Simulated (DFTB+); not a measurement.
**Run report: C₂H₈FGeN, geometry relaxation (part 3 of 3)**

Continued. System: C₂H₈FGeN, SMILES C[N](C)[GeH2][F]. Method: GFN1-xTB, R-SCC, dispersion built in (DFTB+ 25.1). The geometry: force field. The settings are looser than a standard set-up, so the numbers are not reference values.

Geometry of the input (Å):
```
C  -0.9833  -0.9105  -0.5810
N  0.2820  -0.2320  -0.4925
C  1.0266  -0.8380  0.5805
Ge 0.1220  1.6046  -0.1132
F  -0.8068  2.3594  -1.4513
H  -1.6088  -0.7437  0.3520
H  -0.8895  -1.9435  -0.8231
H  -1.5717  -0.3906  -1.4302
H  0.5442  -0.7166  1.6155
H  2.0622  -0.3598  0.6844
H  1.2125  -1.9186  0.4072
H  -0.7516  1.7581  1.2144
H  1.3826  2.2964  0.0521
```

What the program printed, continued:
```
 iSCC Total electronic   Diff electronic      SCC error
    1   -0.18679486E+02    0.00000000E+00    0.35051191E-02
    2   -0.18679489E+02   -0.15957163E-03    0.23680874E-02
    3   -0.18679489E+02   -0.21595204E-05    0.75873763E-03
    4   -0.18679489E+02   -0.62779316E-06    0.47324640E-03
    5   -0.18679489E+02   -0.59153599E-07    0.11778004E-03
    6   -0.18679489E+02   -0.83416793E-08    0.27666232E-04
    7   -0.18679489E+02   -0.96429176E-09    0.80888157E-05
    8   -0.18679489E+02   -0.16239454E-09    0.36167634E-05
    9   -0.18679489E+02   -0.63309358E-11    0.12788463E-05
   10   -0.18679489E+02   -0.12860824E-11    0.65653359E-07
   11   -0.18679489E+02   -0.25224267E-12    0.66862987E-08

Total Energy:                      -18.5444862024 H         -504.6211 eV
Extrapolated to 0K:                -18.5444862024 H         -504.6211 eV
Total Mermin free energy:          -18.5444862024 H         -504.6211 eV
Force related energy:              -18.5444862024 H         -504.6211 eV

total energy  -1.8544486E+01 H       energy change -1.7143793E-04 H
gradient norm  1.0034419E-02 H/a0    max. gradient  6.2730781E-03 H/a0
step length    7.5477615E-02 a0      max. step      4.5107540E-02 a0

--------------------------------------------------------------------------------

***  Geometry step: 20

 iSCC Total electronic   Diff electronic      SCC error
    1   -0.18679502E+02    0.00000000E+00    0.23745504E-02
    2   -0.18679506E+02   -0.12294978E-04    0.18662831E-02
    3   -0.18679506E+02   -0.41838005E-05    0.11145751E-02
    4   -0.18679506E+02   -0.30960912E-06    0.46884328E-03
    5   -0.18679506E+02   -0.11170496E-06    0.13335790E-03
    6   -0.18679506E+02   -0.48450310E-08    0.19487941E-04
    7   -0.18679506E+02   -0.12629933E-08    0.47571552E-05
    8   -0.18679506E+02   -0.57294613E-10    0.27650405E-05
    9   -0.18679506E+02   -0.48459015E-11    0.40567448E-06
   10   -0.18679506E+02   -0.50448534E-12    0.42874196E-07
   11   -0.18679506E+02   -0.10658141E-13    0.90703832E-08

Total Energy:                      -18.5446296650 H         -504.6250 eV
Extrapolated to 0K:                -18.5446296650 H         -504.6250 eV
Total Mermin free energy:          -18.5446296650 H         -504.6250 eV
Force related energy:              -18.5446296650 H         -504.6250 eV

total energy  -1.8544630E+01 H       energy change -1.4346261E-04 H
gradient norm  7.6391152E-03 H/a0    max. gradient  3.8293911E-03 H/a0
step length    7.5543324E-02 a0      max. step      4.5577689E-02 a0

--------------------------------------------------------------------------------

***  Geometry step: 21

 iSCC Total electronic   Diff electronic      SCC error
    1   -0.18679559E+02    0.00000000E+00    0.17402830E-02
    2   -0.18679561E+02   -0.52623014E-04    0.88173101E-03
    3   -0.18679562E+02   -0.25953688E-05    0.60170663E-03
    4   -0.18679562E+02   -0.18230454E-06    0.26632791E-03
    5   -0.18679562E+02   -0.50345854E-07    0.70888443E-04
    6   -0.18679562E+02   -0.41822688E-08    0.22480729E-04
    7   -0.18679562E+02   -0.66715700E-09    0.20552410E-05
    8   -0.18679562E+02   -0.77712059E-10    0.10494060E-05
    9   -0.18679562E+02   -0.17337243E-11    0.82960325E-07
   10   -0.18679562E+02   -0.40856207E-12    0.20668625E-07
   11   -0.18679562E+02   -0.35527137E-14    0.76718839E-08

Total Energy:                      -18.5447040524 H         -504.6271 eV
Extrapolated to 0K:                -18.5447040524 H         -504.6271 eV
Total Mermin free energy:          -18.5447040524 H         -504.6271 eV
Force related energy:              -18.5447040524 H         -504.6271 eV

total energy  -1.8544704E+01 H       energy change -7.4387385E-05 H
gradient norm  4.5854212E-03 H/a0    max. gradient  1.7082918E-03 H/a0
step length    5.0843824E-02 a0      max. step      3.1438658E-02 a0

Geometry converged

--------------------------------------------------------------------------------
--------------------------------------------------------------------------------
Pre-SCC initialisation                 +       0.06 ( 11.5%)       0.06 (  7.8%)
SCC                                    +       0.36 ( 64.2%)       0.62 ( 75.9%)
Post-SCC processing                    +       0.13 ( 23.9%)       0.13 ( 16.2%)
--------------------------------------------------------------------------------
Missing                                +       0.00 (  0.3%)       0.00 (  0.1%)
Total                                  =       0.56 (100.0%)       0.82 (100.0%)
--------------------------------------------------------------------------------
```

Trajectory as extended XYZ (Å, eV, eV/Å), 15 of the 22 frames kept, from step=0 to step=21:
```
13
Properties=species:S:1:pos:R:3 step=0 energy=-504.20242
C    -0.9833   -0.9105   -0.5810
N     0.2820   -0.2320   -0.4925
C     1.0266   -0.8380    0.5805
Ge    0.1220    1.6046   -0.1132
F    -0.8068    2.3594   -1.4513
H    -1.6088   -0.7437    0.3520
H    -0.8895   -1.9435   -0.8231
H    -1.5717   -0.3906   -1.4302
H     0.5442   -0.7166    1.6155
H     2.0622   -0.3598    0.6844
H     1.2125   -1.9186    0.4072
H    -0.7516    1.7581    1.2144
H     1.3826    2.2964    0.0521
13
Properties=species:S:1:pos:R:3 step=2 energy=-504.50968
C    -1.0258   -0.8770   -0.5960
N     0.2938   -0.2300   -0.4888
C     1.0590   -0.8409    0.6162
Ge    0.0834    1.6046   -0.0909
F    -0.7948    2.3510   -1.4355
H    -1.5993   -0.7547    0.3364
H    -0.8873   -1.9492   -0.8203
H    -1.5607   -0.4063   -1.4116
H     0.5532   -0.7224    1.5890
H     2.0391   -0.3677    0.6790
H     1.2052   -1.9058    0.4074
H    -0.7365    1.7611    1.1838
H     1.3912    2.3025    0.0462
13
Properties=species:S:1:pos:R:3 step=3 energy=-504.52580
C    -1.0246   -0.8779   -0.5955
N     0.2946   -0.2294   -0.4853
C     1.0601   -0.8428    0.6180
Ge    0.0778    1.6056   -0.0850
F    -0.7911    2.3479   -1.4296
H    -1.5990   -0.7576    0.3336
H    -0.8883   -1.9451   -0.8185
H    -1.5624   -0.4066   -1.4129
H     0.5548   -0.7242    1.5852
H     2.0384   -0.3673    0.6782
H     1.2038   -1.9036    0.4079
H    -0.7336    1.7633    1.1752
H     1.3899    2.3028    0.0435
13
Properties=species:S:1:pos:R:3 step=4 energy=-504.54393
C    -1.0182   -0.8794   -0.5946
N     0.2947   -0.2275   -0.4768
C     1.0603   -0.8450    0.6170
Ge    0.0718    1.6074   -0.0745
F    -0.7829    2.3406   -1.4157
H    -1.6003   -0.7642    0.3290
H    -0.8902   -1.9371   -0.8148
H    -1.5668   -0.4066   -1.4168
H     0.5571   -0.7283    1.5809
H     2.0395   -0.3655    0.6771
H     1.2010   -1.9017    0.4086
H    -0.7302    1.7699    1.1588
H     1.3845    2.3025    0.0367
13
Properties=species:S:1:pos:R:3 step=6 energy=-504.56056
C    -1.0122   -0.8725   -0.5966
N     0.2920   -0.2190   -0.4666
C     1.0612   -0.8440    0.6118
Ge    0.0813    1.6051   -0.0684
F    -0.7713    2.3284   -1.3929
H    -1.6065   -0.7758    0.3241
H    -0.8899   -1.9329   -0.8116
H    -1.5700   -0.4081   -1.4197
H     0.5589   -0.7364    1.5831
H     2.0439   -0.3626    0.6755
H     1.1982   -1.9068    0.4072
H    -0.7381    1.7882    1.1458
H     1.3730    2.3016    0.0232
13
Properties=species:S:1:pos:R:3 step=8 energy=-504.56995
C    -1.0164   -0.8681   -0.5980
N     0.2903   -0.2119   -0.4632
C     1.0647   -0.8460    0.6138
Ge    0.0902    1.5987   -0.0621
F    -0.7651    2.3192   -1.3782
H    -1.6140   -0.7852    0.3203
H    -0.8850   -1.9313   -0.8115
H    -1.5691   -0.4091   -1.4205
H     0.5629   -0.7454    1.5865
H     2.0458   -0.3625    0.6737
H     1.1965   -1.9102    0.4030
H    -0.7528    1.8108    1.1417
H     1.3723    2.3059    0.0096
13
Properties=species:S:1:pos:R:3 step=9 energy=-504.57504
C    -1.0196   -0.8679   -0.5979
N     0.2892   -0.2106   -0.4614
C     1.0664   -0.8484    0.6158
Ge    0.0937    1.5956   -0.0556
F    -0.7633    2.3143   -1.3724
H    -1.6195   -0.7901    0.3184
H    -0.8804   -1.9301   -0.8125
H    -1.5682   -0.4088   -1.4216
H     0.5664   -0.7515    1.5890
H     2.0465   -0.3635    0.6725
H     1.1959   -1.9112    0.3993
H    -0.7630    1.8268    1.1405
H     1.3761    2.3104    0.0009
13
Properties=species:S:1:pos:R:3 step=10 energy=-504.58135
C    -1.0228   -0.8695   -0.5972
N     0.2875   -0.2121   -0.4578
C     1.0678   -0.8524    0.6180
Ge    0.0966    1.5940   -0.0445
F    -0.7624    2.3082   -1.3670
H    -1.6275   -0.7959    0.3163
H    -0.8735   -1.9284   -0.8150
H    -1.5668   -0.4077   -1.4237
H     0.5719   -0.7601    1.5927
H     2.0472   -0.3659    0.6712
H     1.1958   -1.9121    0.3936
H    -0.7766    1.8498    1.1392
H     1.3832    2.3172   -0.0109
13
Properties=species:S:1:pos:R:3 step=12 energy=-504.59017
C    -1.0234   -0.8743   -0.5955
N     0.2833   -0.2179   -0.4462
C     1.0673   -0.8594    0.6187
Ge    0.0964    1.6018   -0.0252
F    -0.7642    2.3001   -1.3650
H    -1.6392   -0.8026    0.3134
H    -0.8635   -1.9272   -0.8209
H    -1.5640   -0.4055   -1.4264
H     0.5814   -0.7735    1.5985
H     2.0472   -0.3722    0.6696
H     1.1978   -1.9142    0.3840
H    -0.7922    1.8847    1.1364
H     1.3936    2.3253   -0.0263
13
Properties=species:S:1:pos:R:3 step=14 energy=-504.59889
C    -1.0206   -0.8781   -0.5939
N     0.2754   -0.2142   -0.4249
C     1.0659   -0.8685    0.6185
Ge    0.0932    1.6213   -0.0112
F    -0.7686    2.2913   -1.3686
H    -1.6494   -0.8090    0.3083
H    -0.8557   -1.9296   -0.8297
H    -1.5580   -0.4047   -1.4261
H     0.5924   -0.7899    1.6057
H     2.0464   -0.3821    0.6686
H     1.2032   -1.9212    0.3727
H    -0.8004    1.9231    1.1333
H     1.3966    2.3269   -0.0377
13
Properties=species:S:1:pos:R:3 step=15 energy=-504.60427
C    -1.0196   -0.8796   -0.5928
N     0.2692   -0.2058   -0.4088
C     1.0663   -0.8754    0.6202
Ge    0.0906    1.6341   -0.0054
F    -0.7716    2.2843   -1.3712
H    -1.6560   -0.8150    0.3035
H    -0.8508   -1.9312   -0.8359
H    -1.5525   -0.4047   -1.4249
H     0.6006   -0.8035    1.6113
H     2.0461   -0.3897    0.6679
H     1.2070   -1.9274    0.3641
H    -0.8053    1.9526    1.1321
H     1.3965    2.3266   -0.0450
13
Properties=species:S:1:pos:R:3 step=16 energy=-504.60870
C    -1.0197   -0.8799   -0.5918
N     0.2638   -0.1959   -0.3948
C     1.0676   -0.8814    0.6231
Ge    0.0871    1.6429   -0.0033
F    -0.7742    2.2780   -1.3738
H    -1.6616   -0.8215    0.2988
H    -0.8465   -1.9314   -0.8408
H    -1.5473   -0.4049   -1.4239
H     0.6080   -0.8172    1.6167
H     2.0466   -0.3965    0.6674
H     1.2098   -1.9324    0.3562
H    -0.8085    1.9797    1.1318
H     1.3954    2.3258   -0.0505
13
Properties=species:S:1:pos:R:3 step=18 energy=-504.61651
C    -1.0207   -0.8777   -0.5897
N     0.2576   -0.1815   -0.3759
C     1.0714   -0.8878    0.6298
Ge    0.0761    1.6477   -0.0085
F    -0.7798    2.2695   -1.3825
H    -1.6690   -0.8343    0.2925
H    -0.8403   -1.9264   -0.8454
H    -1.5393   -0.4038   -1.4240
H     0.6189   -0.8422    1.6263
H     2.0509   -0.4063    0.6682
H     1.2103   -1.9354    0.3435
H    -0.8071    2.0208    1.1343
H     1.3914    2.3226   -0.0533
13
Properties=species:S:1:pos:R:3 step=20 energy=-504.62508
C    -1.0204   -0.8732   -0.5870
N     0.2532   -0.1781   -0.3570
C     1.0753   -0.8909    0.6364
Ge    0.0595    1.6490   -0.0136
F    -0.7888    2.2604   -1.3987
H    -1.6792   -0.8516    0.2886
H    -0.8305   -1.9150   -0.8479
H    -1.5322   -0.3987   -1.4277
H     0.6319   -0.8756    1.6388
H     2.0598   -0.4162    0.6719
H     1.2059   -1.9310    0.3271
H    -0.7990    2.0688    1.1369
H     1.3847    2.3175   -0.0526
13
Properties=species:S:1:pos:R:3 step=21 energy=-504.62710
C    -1.0202   -0.8722   -0.5863
N     0.2519   -0.1799   -0.3508
C     1.0759   -0.8919    0.6375
Ge    0.0561    1.6514   -0.0107
F    -0.7913    2.2562   -1.4029
H    -1.6837   -0.8573    0.2877
H    -0.8260   -1.9118   -0.8488
H    -1.5305   -0.3960   -1.4292
H     0.6367   -0.8865    1.6425
H     2.0624   -0.4188    0.6736
H     1.2040   -1.9291    0.3212
H    -0.7968    2.0855    1.1353
H     1.3817    2.3160   -0.0538
```

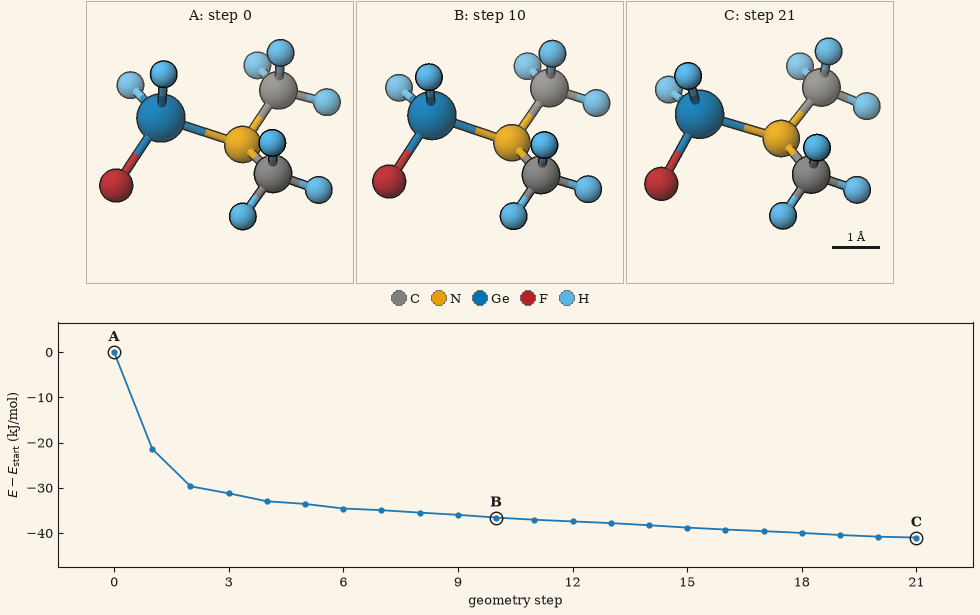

Fig. 1: Frames of the relaxation (ball-and-stick view, seen at a tilt) above the curves, on which the letters mark them (steps are counted from 0).

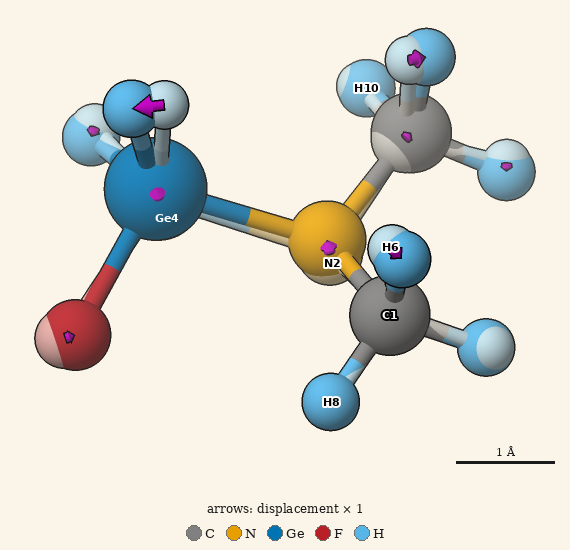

Fig. 2: Start (faint) and end (solid) with the displacements as pink arrows, at true length (ball-and-stick view, seen at a tilt). The two geometries are laid on each other by the best rigid fit. The energy falls by 41.0 kJ/mol in 21 geometry steps. The largest move after the best rigid fit is that of H12, 0.34 Å. By element the largest moves are H 0.34 Å, N 0.15 Å, Ge 0.13 Å, F 0.11 Å, C 0.09 Å. Distances before and after: Ge4–H12 1.597 → 1.493 Å, C1–H8 1.157 → 1.094 Å, Ge4–F5 1.795 → 1.738 Å, C3–H9 1.148 → 1.097 Å. Among the angles that change: N2–Ge4–H12 107.9° → 118.9°, C3–N2–Ge4 107.7° → 114.2°, N2–Ge4–H13 114.5° → 109.8°. (Atoms are counted from 1 in the order of the input.)

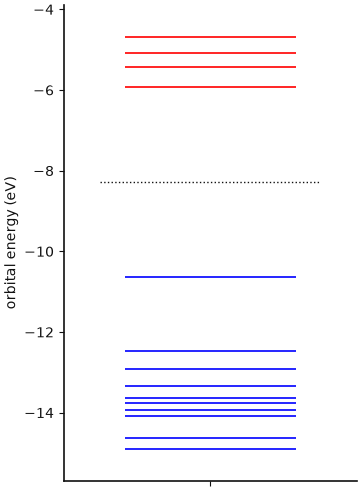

Fig. 3: Orbital energies near the frontier; the dotted line parts filled from empty levels, and levels within 0.02 eV of each other stand side by side. Highest filled −10.64 eV, lowest empty −5.93 eV, 4.71 eV apart.

Key numbers:

- outcome: converged
- Mermin free energy: −18.544704 hartree
- basis functions: 41
- largest force: 0.134 eV/Å
- HOMO: −10.64 eV
- LUMO: −5.93 eV
- dipole moment: 3.73 D
- wall time: 0.87 s
- peak memory: 0.071 GiB

Settings noted for this run: gtol. These settings are looser than, or depart from, a standard set-up, so the numbers are not reference values for this system.

Hardware: one thread of AMD EPYC 7R43 (Zen 3). The host was shared with other jobs.
